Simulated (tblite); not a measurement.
**BNH3SF (SMILES NB(F)S): GFN1-xTB**

What is the energy difference between two shapes of BNH3SF at GFN1-xTB? Input form: a Python script.

The calculation is run with tblite 0.8.0.

30 further runs of the same task are left out: 30 set aside as unsound or not needed.

## Step 1: The structure to begin with

BNH3SF has 7 atoms, charge 0, and is taken as a singlet. SMILES: `NB(F)S`. Geometry: optimised at GFN1-xTB. This is one conformer, not always the lowest.

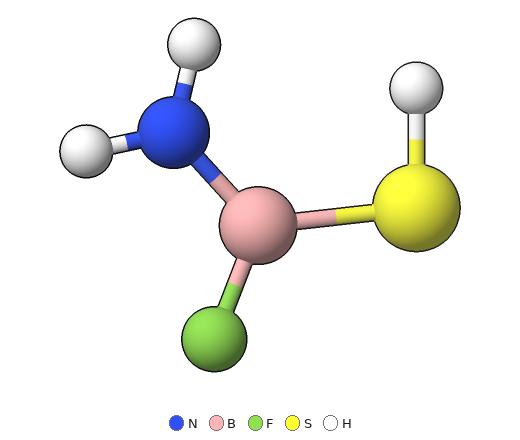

Viewed from a chosen angle; nitrogen blue, boron pink, fluorine green, sulfur yellow, hydrogen white.

## Step 2: Vibrational wavenumbers at GFN1-xTB

The input, geom.xyz:

```xyz
7

N     -0.163392     0.737048     0.602183
B      0.213662    -0.549779     0.195458
F      0.634521    -1.380413     1.175471
S      0.188737    -1.180909    -1.476086
H     -0.492590     1.447211    -0.021588
H     -0.114988     1.002645     1.567501
H     -0.265940    -0.075794    -2.042940
```

The input, calc.py:

```python
# GFN1-xTB harmonic vibrations
import json
import numpy as np
from tblite.interface import Calculator
from tblite.interface import symbols_to_numbers
from ase.data import atomic_masses

symbols = list(map(str, np.loadtxt("geom.xyz", skiprows=2, usecols=0, dtype=str, ndmin=1)))
numbers = np.array(symbols_to_numbers(symbols))
positions = np.loadtxt("geom.xyz", skiprows=2, usecols=(1, 2, 3), ndmin=2) / 0.529177210903

calculator = Calculator("GFN1-xTB", numbers, positions, charge=0, uhf=0)
calculator.set("verbosity", 0)
calculator.set("accuracy", 0.01)
sp = calculator.singlepoint()
h = 0.005  # bohr
n = positions.size
H, D = np.zeros((n, n)), np.zeros((n, 3))
for a in range(n):
    g, d = [], []
    for sign in (1, -1):
        x = positions.ravel().copy()
        x[a] += sign * h
        calculator.update(x.reshape(-1, 3))
        y = calculator.singlepoint()
        g.append(y.get('gradient').ravel())
        d.append(y.get('dipole'))
    H[a], D[a] = (g[0] - g[1]) / (2 * h), (d[0] - d[1]) / (2 * h)
mass = np.repeat(atomic_masses[numbers], 3)
H = (H + H.T) / 2 / np.sqrt(np.outer(mass, mass))
# project out translations and rotations
com = positions - atomic_masses[numbers] @ positions / atomic_masses[numbers].sum()
T = [np.tile(v, len(numbers)) for v in np.eye(3)] + [np.cross(com, v).ravel() for v in np.eye(3)]
U, sv, _ = np.linalg.svd((np.array(T) * np.sqrt(mass)).T)
Q = U[:, (sv > 1e-3 * sv.max()).sum():]
w, V = np.linalg.eigh(Q.T @ H @ Q)
freq = np.sign(w) * np.sqrt(np.abs(w)) * 5140.487
inten = (((Q @ V).T / np.sqrt(mass)) @ D) ** 2
inten = inten.sum(axis=1) * 974.88
print(f"E = {sp.get('energy'):.8f} Eh, max gradient {np.abs(sp.get('gradient')).max():.2e} Eh/bohr")
print("mode   frequency/cm^-1   IR/(km/mol)")
for i, (v, s) in enumerate(zip(freq, inten), 1):
    print(f"{i:4d} {v:14.2f} {s:14.3f}")
zpe = freq[freq > 0].sum() / 2 / 219474.63
print(f"imaginary modes: {(freq < -10).sum()}, zero-point energy {zpe:.6f} Eh = {zpe * 627.5095:.4f} kcal/mol")
out = {k: np.asarray(sp.get(k)).tolist() for k in ("energy", "gradient", "charges", "dipole", "orbital-energies", "orbital-occupations")}
out.update(symbols=symbols, positions=(positions * 0.529177210903).tolist(), frequencies=freq.tolist(), intensities=inten.tolist(), zpe=zpe)
json.dump(out, open("results.json", "w"))
```

The run is started by

```sh
$ python calc.py
```

What it wrote:

```text
E = -15.18146962 Eh, max gradient 2.51e-05 Eh/bohr
mode   frequency/cm^-1   IR/(km/mol)
   1         263.81          0.716
   2         317.68          0.305
   3         338.89          5.565
   4         372.41        396.329
   5         431.20          0.052
   6         499.02         28.141
   7         654.86          9.405
   8         841.27         31.683
   9         864.52          4.553
  10        1213.46        450.298
  11        1321.73        241.683
  12        1513.43        271.909
  13        2655.82        203.576
  14        3555.13         21.088
  15        3644.33          3.884
imaginary modes: 0, zero-point energy 0.042118 Eh = 26.4293 kcal/mol
```

Wall time 0.53 s (1 thread of Intel Xeon at 2.70GHz, shared host).

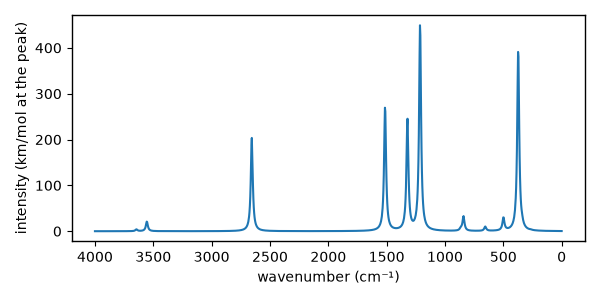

Harmonic infrared spectrum, unscaled, lines broadened by 10 cm⁻¹.

## Step 3: The distorted shape: energy and gradient at GFN1-xTB

The input, run.py:

```python
import json
import numpy as np
from tblite.interface import Calculator

symbols = ["N", "B", "F", "S", "H", "H", "H"]
numbers = np.array([7, 5, 9, 16, 1, 1, 1])
positions = np.array([  # bohr
    [-0.661659, 2.577981, 1.466758],
    [0.423223, -1.062253, 0.425585],
    [1.207970, -2.630896, 2.228800],
    [0.344119, -2.210753, -2.799081],
    [-1.286611, 3.917098, 0.277950],
    [-0.598372, 3.144843, 3.279365],
    [-0.513533, -0.095771, -3.838204],
])

calculator = Calculator("GFN1-xTB", numbers, positions, charge=0, uhf=0)
calculator.set("accuracy", 0.1)
calculator.add("spin-polarization", 1.0)
result = calculator.singlepoint()

print(f"Energy: {result.get('energy') * 2625.4996:.8f} kJ/mol")
eps = np.atleast_2d(result.get("orbital-energies")) * 27.211386
occ = np.atleast_2d(result.get("orbital-occupations"))
filled = occ.sum(axis=0) if eps.shape[0] == 1 else occ[0]
homo = np.nonzero(filled > 0.5)[0].max()
print("  MO   occupation   energy/eV")
for i in range(max(0, homo - 4), min(eps.shape[1], homo + 5)):
    print(f"{i + 1:4d} {filled[i]:10.4f} {eps[0, i]:12.4f}")
mu = result.get("dipole") * 2.541746
print(f"|mu|: {np.linalg.norm(mu):.4f} D, components " + " ".join(f"{c:.4f}" for c in mu))
q = result.get("charges")
g = result.get("gradient")
print("atom     charge      dE/dx        dE/dy        dE/dz   (Eh/bohr)")
for i, s in enumerate(symbols):
    print(f"{s:<2}{i + 1:<3} {q[i]:9.4f} {g[i, 0]:12.7f} {g[i, 1]:12.7f} {g[i, 2]:12.7f}")
print(f"gradient norm {np.linalg.norm(g):.6f} Eh/bohr")
out = {k: np.asarray(result.get(k)).tolist() for k in ("energy", "gradient", "charges", "dipole", "orbital-energies", "orbital-occupations")}
out.update(symbols=symbols, positions=(positions * 0.529177210903).tolist())
json.dump(out, open("results.json", "w"))
```

The run is started by

```sh
$ python run.py
```

What it wrote:

```text
------------------------------------------------------------
  cycle        total energy    energy error   density error
------------------------------------------------------------
      1     -14.84687957319  -1.4924989E+01   4.4307425E-01
      2     -15.05684501541  -2.0996544E-01   1.8749287E-01
      3     -15.06054687691  -3.7018615E-03   1.0586576E-01
      4     -15.06195154420  -1.4046673E-03   3.8792980E-02
      5     -15.06522572026  -3.2741761E-03   1.6877188E-02
      6     -15.06640773241  -1.1820121E-03   3.0898283E-03
      7     -15.06643254360  -2.4811190E-05   1.8104452E-03
      8     -15.06644247283  -9.9292286E-06   9.1765261E-04
      9     -15.06644530865  -2.8358242E-06   3.7595723E-04
     10     -15.06644584957  -5.4092275E-07   2.0401870E-05
     11     -15.06644585068  -1.1029453E-09   1.5582464E-05
     12     -15.06644585162  -9.4490282E-10   2.2309767E-06
     13     -15.06644585164  -2.0193625E-11   4.9141157E-08
------------------------------------------------------------

 total:                                   0.006 sec
Energy: -39556.94755691 kJ/mol
  MO   occupation   energy/eV
   8     1.0000     -14.2493
   9     1.0000     -13.9535
  10     1.0000     -12.3604
  11     1.0000     -12.1516
  12     1.0000      -9.8954
  13     0.0000      -7.2181
  14     0.0000      -6.8313
  15     0.0000      -4.6271
  16     0.0000      -2.8969
|mu|: 2.0794 D, components -0.6294 1.2037 -1.5744
atom     charge      dE/dx        dE/dy        dE/dz   (Eh/bohr)
N 1     -0.6394   -0.0226723    0.0741148    0.0176920
B 2      0.5030    0.0214456   -0.0635728   -0.0026883
F 3     -0.2586    0.0052318   -0.0141565    0.0036826
S 4     -0.1630    0.0024192   -0.0183785   -0.0255273
H 5      0.1968   -0.0022073    0.0091710    0.0062134
H 6      0.2047   -0.0030841    0.0097289    0.0014303
H 7      0.1565   -0.0011329    0.0030932   -0.0008027
gradient norm 0.110953 Eh/bohr
```

It took 0.16 s on 1 thread of Intel Xeon at 2.70GHz, shared host.

## Step 4: Outcome

Level: GFN1-xTB.

| quantity | value |
| --- | --- |
| first shape: total energy | -15.18147 Eh |
| first shape: dipole moment | 3.98 D |
| first shape: HOMO energy | -11.18 eV |
| first shape: LUMO energy | -5.02 eV |
| first shape: HOMO–LUMO gap | 6.15 eV |
| first shape: largest force on an atom | 0.002 eV/Å |
| first shape: lowest harmonic wavenumber | 264 cm⁻¹ |
| first shape: highest harmonic wavenumber | 3644 cm⁻¹ |
| first shape: zero-point energy | 110.6 kJ/mol |
| distorted shape: total energy | -15.06645 Eh |
| distorted shape: dipole moment | 2.08 D |
| distorted shape: HOMO energy | -9.90 eV |
| distorted shape: LUMO energy | -7.22 eV |
| distorted shape: HOMO–LUMO gap | 2.68 eV |
| distorted shape: largest force on an atom | 4.088 eV/Å |
| energy change with the atoms displaced | 3.130 eV |

**Reading.** With the atoms displaced the energy rises by 3.13 eV (72 kcal/mol). All 15 modes (first shape) are real, so the shape is a minimum at this level. Mulliken charges (first shape) run from -0.51 on N1 to +0.50 on B2. Mulliken charges (distorted shape) run from -0.64 on N1 to +0.50 on B2.
